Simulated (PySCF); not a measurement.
**C5H12 (isopentane) at 4 levels**

Aim: a comparison of 4 runs (HF/3-21G, B3LYP/6-31G*, PBE0/def2-SVP, CCSD(T)/6-31+G*) of C5H12 (isopentane). The job is set up through a Python script.

Program for the calculation: PySCF 2.14.0.

## Step 1: The structure to begin with

The species is C5H12 (17 atoms), meant as a singlet with charge 0. As SMILES, `CCC(C)C`. The shape is that of a PBE0-D4/def2-TZVP optimisation. This is one conformer, not always the lowest.

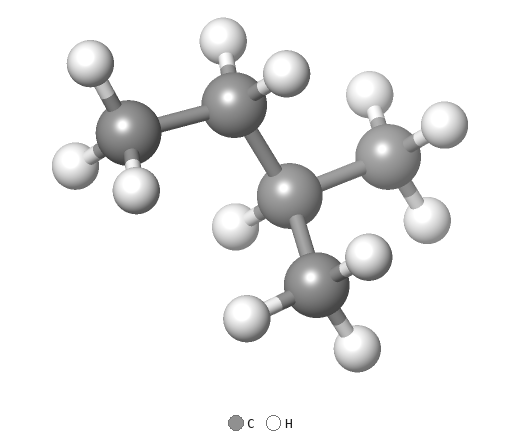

The structure, seen from a chosen angle (carbon grey, hydrogen white).

## Step 2: Energy and forces at HF/3-21G (run 1)

File run.py:

```python
# CCC(C)C
from pyscf import gto

mol = gto.M(
    atom='''
C       -0.078970       1.483910      -1.449300
C        0.675560       0.400990      -0.696860
C       -0.206110      -0.545950       0.114140
C        0.626540      -1.678440       0.696850
C       -0.967420       0.177200       1.216210
H       -0.591220       2.171010      -0.772220
H        0.598340       2.079390      -2.065760
H       -0.832860       1.048740      -2.112160
H        1.408780       0.861500      -0.022220
H        1.255840      -0.193680      -1.411440
H       -0.941410      -0.984490      -0.574800
H        0.004710      -2.387810       1.249010
H        1.378230      -1.287480       1.390400
H        1.153030      -2.230450      -0.086200
H       -1.631320       0.948400       0.820690
H       -0.271700       0.658530       1.911790
H       -1.580000      -0.521370       1.791880
''',
    basis='3-21g',
    verbose=4,
    max_memory=1860,
    spin=0,
)

mf = mol.RHF()
mf.conv_tol = 1e-10
mf.kernel()
if not mf.converged:
    mf = mf.newton().run(mf.mo_coeff, mf.mo_occ)

etot = mf.e_tot
print('E(%s) = %.9f' % ('HF', etot))
grad = mf.nuc_grad_method().kernel()
mf.analyze()
```

Command:

```bash
OMP_NUM_THREADS=1 python run.py
```

Standard output:

```text
PySCF version 2.14.0

[... 94 lines left out ...]
MO #4   energy= -11.1492668459381  occ= 2
[... 12 lines left out ...]
MO #17  energy= -0.501501279244887 occ= 2
[... 12 lines left out ...]
MO #30  energy= 0.36754570306607   occ= 0
[... 12 lines left out ...]
MO #43  energy= 1.03118458845113   occ= 0
[... 12 lines left out ...]
MO #56  energy= 1.38549042088789   occ= 0
[... 12 lines left out ...]
MO #69  energy= 2.66537648338118   occ= 0
[... 89 lines left out ...]
Dipole moment(X, Y, Z, Debye): -0.01453, -0.01181, -0.04544
```

Wall time 3 s (1 thread of Arm Neoverse V2, shared host); peak memory 0.14 GiB.

## Step 3: Energy and forces at B3LYP/6-31G(d) (Cartesian functions) (run 2)

File job.py:

```python
from pyscf import gto, dft

mol = gto.M(
    atom='''
C   -0.078970   1.483910  -1.449300
C    0.675560   0.400990  -0.696860
C   -0.206110  -0.545950   0.114140
C    0.626540  -1.678440   0.696850
C   -0.967420   0.177200   1.216210
H   -0.591220   2.171010  -0.772220
H    0.598340   2.079390  -2.065760
H   -0.832860   1.048740  -2.112160
H    1.408780   0.861500  -0.022220
H    1.255840  -0.193680  -1.411440
H   -0.941410  -0.984490  -0.574800
H    0.004710  -2.387810   1.249010
H    1.378230  -1.287480   1.390400
H    1.153030  -2.230450  -0.086200
H   -1.631320   0.948400   0.820690
H   -0.271700   0.658530   1.911790
H   -1.580000  -0.521370   1.791880
''',
    cart=True,
    max_memory=1860,
    charge=0,
    basis='6-31g*',
    verbose=4,
)

mf = dft.RKS(mol, xc='b3lyp')
mf.conv_tol = 1e-10
mf.grids.level = 5
mf.kernel()
if not mf.converged:
    mf = mf.newton().run(mf.mo_coeff, mf.mo_occ)

etot = mf.e_tot
print(f'total energy: {etot:.8f} hartree')
grad = mf.nuc_grad_method().kernel()
mf.analyze()
```

Command:

```bash
OMP_NUM_THREADS=1 python job.py
```

Standard output:

```text
PySCF version 2.14.0

[... 112 lines left out ...]
MO #4   energy= -10.165883794447   occ= 2
[... 18 lines left out ...]
MO #23  energy= 0.123169773004758  occ= 0
[... 18 lines left out ...]
MO #42  energy= 0.546934509290088  occ= 0
[... 18 lines left out ...]
MO #61  energy= 0.976160709585329  occ= 0
[... 18 lines left out ...]
MO #80  energy= 2.02456487378119   occ= 0
[... 18 lines left out ...]
MO #99  energy= 4.5884572122649    occ= 0
[... 119 lines left out ...]
Dipole moment(X, Y, Z, Debye): -0.01842, -0.01244, -0.05901
```

Wall time 59 s (1 thread of Arm Neoverse V2, shared host); peak memory 1 GiB.

Run 3 isn't shown in full; the table further down has it.

## Step 4: A single-point energy at CCSD(T)/6-31+G(d) (spherical functions) (run 4)

File input.py:

```python
from pyscf import gto, cc

molecule = gto.Mole()
molecule.atom = '''
C     -0.149232     2.804183    -2.738780
C      1.276623     0.757761    -1.316875
C     -0.389491    -1.031696     0.215693
C      1.183989    -3.171792     1.316856
C     -1.828159     0.334859     2.298304
H     -1.117244     4.102614    -1.459284
H      1.130699     3.929478    -3.903721
H     -1.573877     1.981831    -3.991404
H      2.662208     1.627999    -0.041990
H      2.373194    -0.366002    -2.667235
H     -1.779007    -1.860416    -1.086215
H      0.008901    -4.512307     2.360287
H      2.604477    -2.432985     2.627475
H      2.178911    -4.214940    -0.162894
H     -3.082748     1.792216     1.550879
H     -0.513439     1.244441     3.612760
H     -2.985767    -0.985247     3.386162
'''
molecule.max_memory = 1860
molecule.basis = '6-31+g*'
molecule.verbose = 4
molecule.unit = 'bohr'
molecule.build()

mf = molecule.RHF()
mf.conv_tol = 1e-10
mf.kernel()
if not mf.converged:
    mf = mf.newton().run(mf.mo_coeff, mf.mo_occ)

mycc = cc.CCSD(mf, frozen=5)
mycc.kernel()
e_t = mycc.ccsd_t()
e_tot = mycc.e_tot + e_t
print(f'total energy: {e_tot:.8f} hartree')
mf.analyze()
```

Command:

```bash
OMP_NUM_THREADS=1 python input.py
```

Standard output:

```text
PySCF version 2.14.0

[... 115 lines left out ...]
MO #9   energy= -0.854250682362323 occ= 2
[... 20 lines left out ...]
MO #30  energy= 0.140064399437979  occ= 0
[... 20 lines left out ...]
MO #51  energy= 0.462693548613513  occ= 0
[... 20 lines left out ...]
MO #72  energy= 1.18399263860599   occ= 0
[... 20 lines left out ...]
MO #93  energy= 2.04677565439552   occ= 0
[... 20 lines left out ...]
MO #114 energy= 3.14901270264623   occ= 0
[... 134 lines left out ...]
Dipole moment(X, Y, Z, Debye): -0.02414, -0.02828, -0.08401
```

Wall time 3.3 min (1 thread of Arm Neoverse V2, shared host); peak memory 1.4 GiB.

## Step 5: All runs side by side

```tsv
run	level	Cartesian functions	integration grid	energy (Eh)	dipole moment (D) of the reference	HOMO energy (eV)	LUMO energy (eV)	wall time
1	HF/3-21G	no	–	-195.250589	0.05	-12.00	6.87	3 s
2	B3LYP/6-31G* (Cartesian functions)	yes	5	-197.770552	0.06	-8.41	2.37	59 s
3	PBE0/def2-SVP	no	5	-197.376098	0.07	-8.76	1.79	90 s
4	CCSD(T)/6-31+G* (spherical functions)	no	–	-197.083336	0.09	-12.18	2.25	3.3 min
```

## Step 6: What came out

| quantity | value |
| --- | --- |
| run 4: total energy | -197.08334 Eh |
| run 4: dipole moment (Hartree–Fock density) | 0.09 D |
| run 4: HOMO energy (Hartree–Fock orbitals) | -12.18 eV |
| run 4: LUMO energy (Hartree–Fock orbitals) | 2.25 eV |
| run 4: HOMO–LUMO gap (Hartree–Fock orbitals) | 14.43 eV |
| run 4: correlation energy (5 core orbitals frozen) | -751.4 mEh |
| run 4: (T) correction | -20.73 mEh |
| run 4: T1 diagnostic | 0.009 |

What this shows: Over runs 1, 2, 3 the dipole moment (its size) runs from 0.05 D (HF/3-21G) to 0.07 D (PBE0/def2-SVP). The two ends differ in method and basis. Over runs 1, 2, 3 the HOMO–LUMO gap runs from 10.55 eV (PBE0/def2-SVP) to 18.88 eV (HF/3-21G). Totals of different functionals can't be ranked against each other. All runs together took 5.8 min, the longest 3.3 min.
